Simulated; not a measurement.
## Run report: SiHF3, geometry relaxation

The run: geometry relaxation of SiHF3. Method and program: RHF/def2-TZVP.

The input holds or restrains some coordinates. It belongs to a series of runs on one base structure; here: pulled along the bonds that form and break, towards end B.

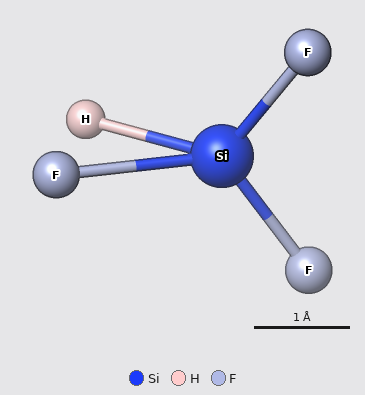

Fig. 1: The input geometry (ball-and-stick view, seen at a tilt). Bond lengths as drawn: F–Si 1.59 to 1.79 Å and H–Si 1.66 Å.

### Input
```yaml
crystal:
  periodic: [false, false, false]
  atoms:
    - { symbol: Si, position_ang: [0.0, 0.0, 0.0] }
    - { symbol: H, position_ang: [0.8854, 0.0, 1.4041] }
    - { symbol: F, position_ang: [1.7331, 0.0, 0.448] }
    - { symbol: F, position_ang: [-0.7489, 1.2974, -0.5295] }
    - { symbol: F, position_ang: [-0.7489, -1.2974, -0.5295] }
basis:
  gaussian: { orbitals: def2-TZVP }
hamiltonian:
  xc: hf
relax:
  f_tol: 0.15
  max_steps: 25
  restrain:
    - { distance: [1, 2], at: 0.92, k: 30.0 }
    - { distance: [0, 1], at: 2.66, k: 30.0 }
    - { distance: [0, 2], at: 2.79, k: 30.0 }
```

Hardware: 4 threads of Intel Xeon (Sapphire Rapids), 32 GiB of memory available, shared host.

Launch command:
```bash
dft run input.yaml --threads 4 --pin off --max-ram 5120MiB --backend cpu --events-out ev --progress --plain --runs-dir out
```

### What the program printed
```
The last accepted step is kept in [file] (removed where the run ends without a failure and the disk answers)
Engine: dft, x86_64-unknown-linux-gnu
Functional definition: HF
  exchange = exact_x
  correlation = 0
943 factors; their error is unknown
mean field evaluation 1: about -15996.7523 eV, gradient 4.2e1 eV
mean field evaluation 2: about -15998.4405 eV, gradient 3.0e1 eV
mean field evaluation 4: about -15999.6140 eV, gradient 1.2e0 eV
mean field evaluation 8: about -15999.6252 eV, gradient 7.6e-2 eV
mean field evaluation 16: about -15999.9220 eV, gradient 1.4e-5 eV
mean field -15999.92203598 eV, -587.9862896854 hartree, gradient 1.4e-5 eV, S^2 0.000000; 0 other end points of the search recorded, 0 dependent functions left out
the calculation of the forces begins
reference -15999.92203598 eV, -587.9862896854 hartree; 21, 21 occupied and 115, 115 virtual orbitals, 943 factors
relax step   1: F+E_penalty+E_count = -15999.92203598 eV  Δ(F+E_penalty+E_count) = +0.000e0 eV  max|allowed force component| = 5.212e0 eV/Å  E_restraint = 31.91962985 eV  max|allowed force component, restraints' pulls added| = 4.547e1 eV/Å  Δτ_max = 0.0000 Å  (38 SCF iters, accepted)
  distance H 1 - F 2 = 1.2778 Å
  distance Si 0 - H 1 = 1.6599 Å
  distance Si 0 - F 2 = 1.7901 Å
these checks for a lower state are left out or cut short: starts, cluster_reference, orbital_swaps, neighbouring_geometries, increment
943 factors; their error is unknown
mean field -15998.93562449 eV, -587.9500397319 hartree, gradient 1.1e-5 eV, S^2 0.000000; 0 other end points of the search recorded, 0 dependent functions left out
the calculation of the forces begins
reference -15998.93562449 eV, -587.9500397319 hartree; 21, 21 occupied and 115, 115 virtual orbitals, 943 factors
relax step   2: F+E_penalty+E_count = -15998.93562449 eV  Δ(F+E_penalty+E_count) = +9.864e-1 eV  max|allowed force component| = 5.458e0 eV/Å  E_restraint = 16.06177962 eV  max|allowed force component, restraints' pulls added| = 3.222e1 eV/Å  Δτ_max = 0.1917 Å  (41 SCF iters, accepted)
  distance H 1 - F 2 = 1.2598 Å
  distance Si 0 - H 1 = 2.0054 Å
  distance Si 0 - F 2 = 2.0642 Å
these checks for a lower state are left out or cut short: starts, cluster_reference, orbital_swaps, neighbouring_geometries, increment
943 factors; their error is unknown
mean field evaluation 32: about -15999.3119 eV, gradient 1.7e-5 eV
mean field -15999.31190500 eV, -587.9638677855 hartree, gradient 1.7e-5 eV, S^2 0.000000; 0 other end points of the search recorded, 0 dependent functions left out
the calculation of the forces begins
reference -15999.31190500 eV, -587.9638677855 hartree; 21, 21 occupied and 115, 115 virtual orbitals, 943 factors
relax step   3: F+E_penalty+E_count = -15999.31190500 eV  Δ(F+E_penalty+E_count) = -3.763e-1 eV  max|allowed force component| = 5.836e0 eV/Å  E_restraint = 5.44900777 eV  max|allowed force component, restraints' pulls added| = 1.731e1 eV/Å  Δτ_max = 0.1948 Å  (39 SCF iters, accepted)
  distance H 1 - F 2 = 1.1275 Å
  distance Si 0 - H 1 = 2.2752 Å
  distance Si 0 - F 2 = 2.3752 Å
these checks for a lower state are left out or cut short: starts, cluster_reference, orbital_swaps, neighbouring_geometries, increment
943 factors; their error is unknown
mean field -16000.84824583 eV, -588.0203272697 hartree, gradient 1.5e-5 eV, S^2 0.000000; 0 other end points of the search recorded, 0 dependent functions left out
the calculation of the forces begins
reference -16000.84824583 eV, -588.0203272697 hartree; 21, 21 occupied and 115, 115 virtual orbitals, 943 factors
relax step   4: F+E_penalty+E_count = -16000.84824583 eV  Δ(F+E_penalty+E_count) = -1.536e0 eV  max|allowed force component| = 3.805e0 eV/Å  E_restraint = 0.57375912 eV  max|allowed force component, restraints' pulls added| = 6.206e0 eV/Å  Δτ_max = 0.1950 Å  (36 SCF iters, accepted)
  distance H 1 - F 2 = 0.8940 Å
  distance Si 0 - H 1 = 2.5325 Å
  distance Si 0 - F 2 = 2.6440 Å
these checks for a lower state are left out or cut short: starts, cluster_reference, orbital_swaps, neighbouring_geometries, increment
943 factors; their error is unknown
mean field -16001.36757341 eV, -588.0394122064 hartree, gradient 1.1e-5 eV, S^2 0.000000; 0 other end points of the search recorded, 0 dependent functions left out
the calculation of the forces begins
reference -16001.36757341 eV, -588.0394122064 hartree; 21, 21 occupied and 115, 115 virtual orbitals, 943 factors
relax step   5: F+E_penalty+E_count = -16001.36757341 eV  Δ(F+E_penalty+E_count) = -5.193e-1 eV  max|allowed force component| = 2.645e0 eV/Å  E_restraint = 0.02275235 eV  max|allowed force component, restraints' pulls added| = 2.645e0 eV/Å  Δτ_max = 0.1941 Å  (38 SCF iters, accepted)
  distance H 1 - F 2 = 0.9169 Å
  distance Si 0 - H 1 = 2.6215 Å
  distance Si 0 - F 2 = 2.7847 Å
these checks for a lower state are left out or cut short: starts, cluster_reference, orbital_swaps, neighbouring_geometries, increment
943 factors; their error is unknown
mean field -16002.07376693 eV, -588.0653643395 hartree, gradient 1.9e-5 eV, S^2 0.000000; 0 other end points of the search recorded, 0 dependent functions left out
the calculation of the forces begins
reference -16002.07376693 eV, -588.0653643395 hartree; 21, 21 occupied and 115, 115 virtual orbitals, 943 factors
relax step   6: F+E_penalty+E_count = -16002.07376693 eV  Δ(F+E_penalty+E_count) = -7.062e-1 eV  max|allowed force component| = 2.012e0 eV/Å  E_restraint = 0.00602135 eV  max|allowed force component, restraints' pulls added| = 2.012e0 eV/Å  Δτ_max = 0.1981 Å  (36 SCF iters, accepted)
  distance H 1 - F 2 = 0.9144 Å
  distance Si 0 - H 1 = 2.6410 Å
  distance Si 0 - F 2 = 2.7929 Å
these checks for a lower state are left out or cut short: starts, cluster_reference, orbital_swaps, neighbouring_geometries, increment
943 factors; their error is unknown
mean field evaluation 64: about -16002.2312 eV, gradient 1.4e-5 eV
mean field -16002.23115961 eV, -588.0711484138 hartree, gradient 1.4e-5 eV, S^2 0.000000; 0 other end points of the search recorded, 0 dependent functions left out
the calculation of the forces begins
reference -16002.23115961 eV, -588.0711484138 hartree; 21, 21 occupied and 115, 115 virtual orbitals, 943 factors
relax step   7: F+E_penalty+E_count = -16002.23115961 eV  Δ(F+E_penalty+E_count) = -1.574e-1 eV  max|allowed force component| = 1.103e0 eV/Å  E_restraint = 0.00285838 eV  max|allowed force component, restraints' pulls added| = 1.103e0 eV/Å  Δτ_max = 0.0925 Å  (36 SCF iters, accepted)
  distance H 1 - F 2 = 0.9099 Å
  distance Si 0 - H 1 = 2.6534 Å
  distance Si 0 - F 2 = 2.7833 Å
these checks for a lower state are left out or cut short: starts, cluster_reference, orbital_swaps, neighbouring_geometries, increment
943 factors; their error is unknown
mean field -16002.29225518 eV, -588.0733936345 hartree, gradient 1.1e-5 eV, S^2 0.000000; 0 other end points of the search recorded, 0 dependent functions left out
the calculation of the forces begins
reference -16002.29225518 eV, -588.0733936345 hartree; 21, 21 occupied and 115, 115 virtual orbitals, 943 factors
relax step   8: F+E_penalty+E_count = -16002.29225518 eV  Δ(F+E_penalty+E_count) = -6.110e-2 eV  max|allowed force component| = 5.000e-1 eV/Å  E_restraint = 0.00238340 eV  max|allowed force component, restraints' pulls added| = 4.796e-1 eV/Å  Δτ_max = 0.0506 Å  (29 SCF iters, accepted)
  distance H 1 - F 2 = 0.9088 Å
  distance Si 0 - H 1 = 2.6632 Å
  distance Si 0 - F 2 = 2.7852 Å
these checks for a lower state are left out or cut short: starts, cluster_reference, orbital_swaps, neighbouring_geometries, increment
943 factors; their error is unknown
mean field -16002.30456926 eV, -588.0738461686 hartree, gradient 1.5e-5 eV, S^2 0.000000; 0 other end points of the search recorded, 0 dependent functions left out
the calculation of the forces begins
reference -16002.30456926 eV, -588.0738461686 hartree; 21, 21 occupied and 115, 115 virtual orbitals, 943 factors
relax step   9: F+E_penalty+E_count = -16002.30456926 eV  Δ(F+E_penalty+E_count) = -1.231e-2 eV  max|allowed force component| = 3.962e-1 eV/Å  E_restraint = 0.00317761 eV  max|allowed force component, restraints' pulls added| = 1.032e-1 eV/Å  Δτ_max = 0.0630 Å  (28 SCF iters, accepted)
  distance H 1 - F 2 = 0.9084 Å
  distance Si 0 - H 1 = 2.6688 Å
  distance Si 0 - F 2 = 2.7908 Å
943 factors; their error is unknown
mean field evaluation 96: about -15999.2426 eV, gradient 4.3e1 eV
```

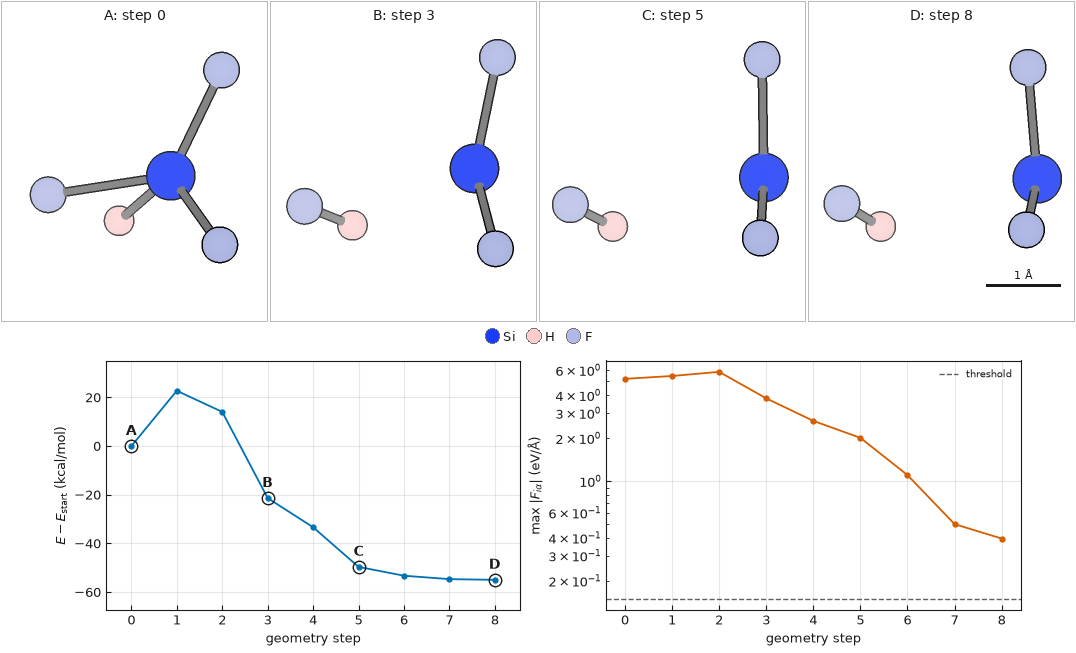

Fig. 2: Frames of the restrained relaxation (ball-and-stick view, seen at a tilt) above the curves, on which the letters mark them (the first geometry is step 0 here and step 1 in the log).

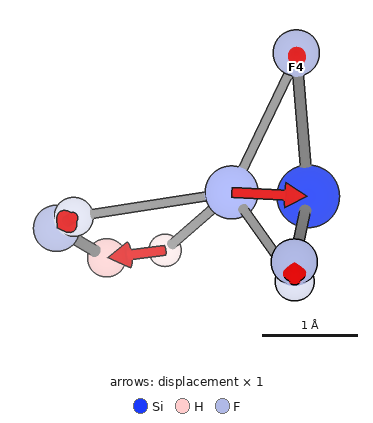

Fig. 3: Start (faint) and end (solid) with the displacements as red arrows, at true length (ball-and-stick view, seen at a tilt). The two geometries are laid on each other by the best rigid fit. The energy falls by 54.9 kcal/mol in 8 geometry steps. Largest force component: 5.2 eV/Å at the start, 0.4 eV/Å at the end. Si1 moves most after the best rigid fit: 0.81 Å. Largest moves by element: Si 0.81 Å, H 0.65 Å, F 0.35 Å. Among the contacts that change: Si1–H2 1.660 → 2.669 Å, Si1–F3 1.790 → 2.791 Å, H2–F3 1.278 → 0.908 Å, Si1–F4 1.589 → 1.571 Å. New bonds form: H2–F3 (1.28 → 0.91 Å). Bonds break: Si1–F3 (1.79 → 2.79 Å), Si1–H2 (1.66 → 2.67 Å). Among the angles that change: F4–Si1–F5 109.5° → 100.2°. (Atoms are counted from 1 in the order of the input.)

```
mean field -16002.30456926 eV, -588.0738461686 hartree, gradient 1.3e-5 eV, S^2 0.000000; 1 other end points of the search recorded, 0 dependent functions left out
the calculation of the forces begins
reference -16002.30456926 eV, -588.0738461686 hartree; 21, 21 occupied and 115, 115 virtual orbitals, 943 factors
Total energy: -16002.30456926 eV, -588.0738461686 hartree
Atom 0 at    -0.789221     0.000395     0.156754 Å, force    -0.266346     0.001470    -0.040804 eV/Å
Atom 1 at     1.479542    -0.002145     1.562128 Å, force     0.396152     0.002189    -0.179358 eV/Å
Atom 2 at     1.932327     0.002001     0.774606 Å, force    -0.156666    -0.002488     0.309842 eV/Å
Atom 3 at    -0.750765     1.205695    -0.850820 Å, force     0.013204     0.074494    -0.044166 eV/Å
Atom 4 at    -0.751183    -1.205946    -0.849569 Å, force     0.013656    -0.075665    -0.045514 eV/Å
Dipole moment:    -0.121485    -0.001421     0.522341 e Å
```

### Trajectory as extended XYZ (Å, eV, eV/Å), 9 frames, from step=1 to step=9
```
5
Properties=species:S:1:pos:R:3:forces:R:3 step=1 energy=-15999.92204
Si    0.0000    0.0000    0.0000   -0.4194   0.0000   5.2118
H     0.8854    0.0000    1.4041   -4.2421   0.0000   1.1264
F     1.7331    0.0000    0.4480    2.0099   0.0000  -4.9170
F    -0.7489    1.2974   -0.5295    1.3258  -1.4607  -0.7106
F    -0.7489   -1.2974   -0.5295    1.3258   1.4607  -0.7106
5
Properties=species:S:1:pos:R:3:forces:R:3 step=2 energy=-15998.93562
Si   -0.1618    0.0000   -0.0886    0.3631   0.0000   5.4577
H     1.0408    0.0000    1.5162    0.3113   0.0000  -3.2960
F     1.8109    0.0000    0.5191   -0.0862   0.0000   1.2914
F    -0.7846    1.3192   -0.5768   -0.2941   0.2785  -1.7266
F    -0.7846   -1.3192   -0.5768   -0.2941  -0.2785  -1.7266
5
Properties=species:S:1:pos:R:3:forces:R:3 step=3 energy=-15999.31191
Si   -0.3419    0.0000   -0.1629    2.1364   0.0000   5.8355
H     1.1843    0.0000    1.5244    3.5943   0.0000  -5.1344
F     1.8913    0.0000    0.6460   -1.7307   0.0000   5.1718
F    -0.8065    1.3337   -0.6072   -2.0000   3.3038  -2.9365
F    -0.8065   -1.3337   -0.6072   -2.0000  -3.3038  -2.9365
5
Properties=species:S:1:pos:R:3:forces:R:3 step=4 energy=-16000.84825
Si   -0.4964    0.0000   -0.1947    0.9477   0.0000   3.8053
H     1.3786    0.0000    1.5077   -0.4422   0.0000   0.4504
F     1.9463    0.0000    0.8171    1.6628   0.0000  -0.1460
F    -0.8539    1.4209   -0.6685   -1.0842   0.7628  -2.0548
F    -0.8539   -1.4209   -0.6685   -1.0842  -0.7628  -2.0548
5
Properties=species:S:1:pos:R:3:forces:R:3 step=5 energy=-16001.36757
Si   -0.6299    0.0000   -0.0537   -0.7139   0.0000   0.4086
H     1.4444    0.0000    1.5493    0.6473   0.0000  -0.6512
F     2.0113    0.0000    0.8288   -0.1155   0.0000   0.7720
F    -0.8526    1.4753   -0.7656    0.0911  -2.6451  -0.2647
F    -0.8526   -1.4753   -0.7656    0.0911   2.6451  -0.2647
5
Properties=species:S:1:pos:R:3:forces:R:3 step=6 energy=-16002.07377
Si   -0.7350    0.0000    0.1141   -0.4899   0.0000  -1.3513
H     1.4764    0.0000    1.5579    0.5987   0.0000  -0.4926
F     1.9746    0.0000    0.7911   -0.2963   0.0000   0.6099
F    -0.7977    1.3262   -0.8350    0.0937  -2.0122   0.6170
F    -0.7977   -1.3262   -0.8350    0.0937   2.0122   0.6170
5
Properties=species:S:1:pos:R:3:forces:R:3 step=7 energy=-16002.23116
Si   -0.8054    0.0000    0.1438   -0.1886   0.0000  -0.5607
H     1.4568    0.0000    1.5305    0.4691   0.0000  -0.2407
F     1.9127    0.0000    0.7430   -0.2416   0.0000   0.3874
F    -0.7217    1.2786   -0.8121   -0.0195  -1.1031   0.2070
F    -0.7217   -1.2786   -0.8121   -0.0195   1.1031   0.2070
5
Properties=species:S:1:pos:R:3:forces:R:3 step=8 energy=-16002.29226
Si   -0.8298    0.0000    0.1681   -0.1132   0.0000  -0.5000
H     1.4585    0.0000    1.5307    0.4516   0.0000  -0.1864
F     1.8972    0.0000    0.7348   -0.2439   0.0000   0.3500
F    -0.7026    1.2325   -0.8203   -0.0473  -0.4713   0.1682
F    -0.7026   -1.2324   -0.8203   -0.0473   0.4713   0.1682
5
Properties=species:S:1:pos:R:3:forces:R:3 step=9 energy=-16002.30457
Si   -0.7892    0.0004    0.1568   -0.2663   0.0015  -0.0408
H     1.4795   -0.0021    1.5621    0.3962   0.0022  -0.1794
F     1.9323    0.0020    0.7746   -0.1567  -0.0025   0.3098
F    -0.7508    1.2057   -0.8508    0.0132   0.0745  -0.0442
F    -0.7512   -1.2059   -0.8496    0.0137  -0.0757  -0.0455
```

### Summary

```json
{"quantity": "outcome", "value": "converged under the restraints of the input"}
{"quantity": "total energy", "value": "−16002.3046 eV"}
{"quantity": "mean-field energy", "value": "−16002.3046 eV"}
{"quantity": "largest force (length of the vector) at the end, held atoms and coordinates included", "value": "0.435 eV/Å"}
{"quantity": "wall time", "value": "5.2 s (CPU time 17 s)"}
{"quantity": "peak memory", "value": "0.24 GiB"}
```
